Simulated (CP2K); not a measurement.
# Trifluorotoluene: bond lengths and angles

Trifluorotoluene (C₇H₅F₃), its geometry optimised with PBE in CP2K. Hydrogen atoms carry no label.

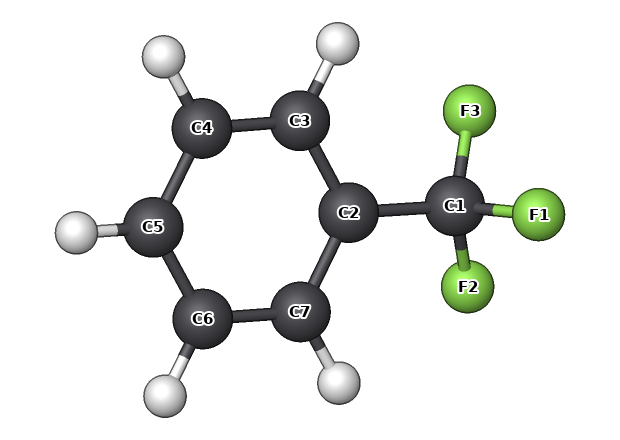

The atoms other than hydrogen don't lie in one plane. Among the bonds without hydrogen the shortest is an F–C bond with 1.368 Å, the longest a C–C bond with 1.507 Å. The six bonds of the carbon ring measure 1.395–1.401 Å, between a single bond (about 1.54 Å) and a double bond (about 1.34 Å), as usual in a benzene ring. The four neighbours of C1 form a tetrahedron.

```
 bond  length (Å)
F1–C1       1.368
C1–F2       1.372
C1–F3       1.373
C1–C2       1.507
C2–C3       1.400
C2–C7       1.401
C3–C4       1.397
C4–C5       1.398
C5–C6       1.398
C6–C7       1.395
```

```
   angle  degrees
F1–C1–F2    105.6
F1–C1–F3    105.3
F1–C1–C2    112.9
F2–C1–F3    108.4
F2–C1–C2    111.5
F3–C1–C2    112.7
C1–C2–C3    120.3
C1–C2–C7    119.4
C3–C2–C7    120.3
C2–C3–C4    119.6
C3–C4–C5    120.3
C4–C5–C6    119.9
C5–C6–C7    120.1
C2–C7–C6    119.8
```

Measured cost: 13 min on 2 threads of Arm Neoverse N1, shared host (CP2K, relaxation, PBE, C7H5F3, 15 atoms, basis TZV2P-MOLOPT).
